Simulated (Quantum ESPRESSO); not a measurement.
# Ti₂CO₂: electron bands

A single layer of Ti₂CO₂ with a hexagonal cell, 4.4 Å from its lowest to its highest nuclei; a = 3.029 Å in the plane. These bands were calculated in Quantum ESPRESSO with the PBE functional (a plane-wave cutoff of 1034 eV). Dots are the computed points. Zero is the top of the valence band.

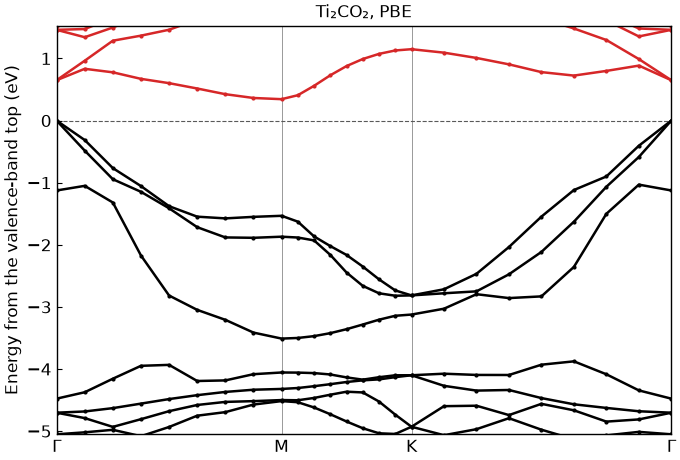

Along this path the valence-band top lies at Γ and the conduction-band bottom at M. The gap between them is 0.34 eV and indirect; the smallest vertical gap is 0.65 eV, at Γ. The uppermost set of filled bands, three in number, spans 3.5 eV on these lines. Gaps from PBE tend to fall short of measured ones, often by a third or more.

Wall times in the study that this comes from, which may hold more runs than are used here (Quantum ESPRESSO's pw.x, PBE, Ti2CO2, 5 atoms, cutoff 76 Ry), all on 8 MPI ranks of Arm Neoverse N1, shared host:

| run | k-mesh | wall time |
| --- | --- | --- |
| SCF | 12×12×1 | 39 s |
| bands at fixed density | – | 8.6 s |

Each time is that of one step. Some steps read the files of earlier runs, which need not all be listed here.

[This study's Quantum ESPRESSO runs used version 7.5.]
